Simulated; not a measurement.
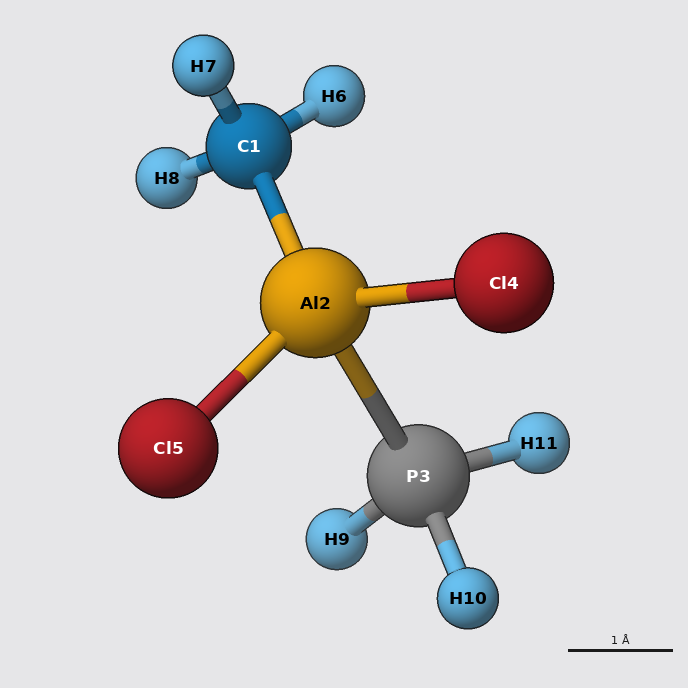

The view is orthographic, and the bar gives the scale. The geometry was computed by an optimisation with PBE-D4/def2-SVP. No frequency run is at hand to confirm it as a minimum.

Reconstruct the coordinates (Å) as seen: x to the right, y up, z towards the viewer, origin at the mean of the atomic positions.

```xyz
11
CH6AlCl2P
C   -0.84   1.72  -0.10
Al  -0.21   0.22   0.96
P    0.79  -1.45  -0.67
Cl   1.61   0.41   2.10
Cl  -1.62  -1.19   1.77
H   -0.02   2.21  -0.67
H   -1.28   2.50   0.57
H   -1.64   1.42  -0.81
H    0.00  -2.06  -1.69
H    1.27  -2.63  -0.02
H    1.95  -1.14  -1.44
```

The run behind this (11 atoms in its input) took 26 s (wall time) on 4 threads of Arm Neoverse V2. The host was shared with other jobs. The program was a development build.
